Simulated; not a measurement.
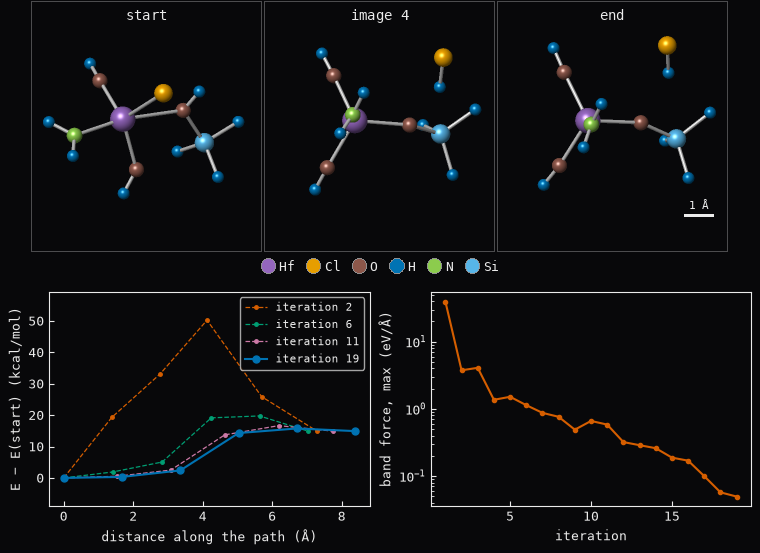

NEB run on HfSiNH8O3Cl. Images are numbered from 0 (start) to 5 (end). The plot follows the band through its iterations. A ball-and-stick model, seen at a tilt.

These are results of RHF/def2-SVP, not measurements. Settings: 4 movable images; no climbing image; force threshold 0.05 eV/Å; iteration limit 60; starting path through a guess of the saddle point.

Q: How did the profile develop, and is the result final?

A: The run is converged, with reservations. The band converged in 19 iterations. The largest component of the band force went from 40 to 0.05 eV/Å. No image climbed, so unless symmetry puts the highest image on the saddle point, the true maximum along this path can be higher. The first iteration put the highest image at 215.4 kcal/mol. The energy climbs by 15.7 kcal/mol to image 4 and then falls by 0.8 kcal/mol, so the end point sits at +14.9 kcal/mol.

Limits of the set-up: Hartree-Fock leaves out electron correlation.

The run took 3 min on 4 threads of Arm Neoverse V2, with other jobs on the host, peak memory 0.53 GiB.
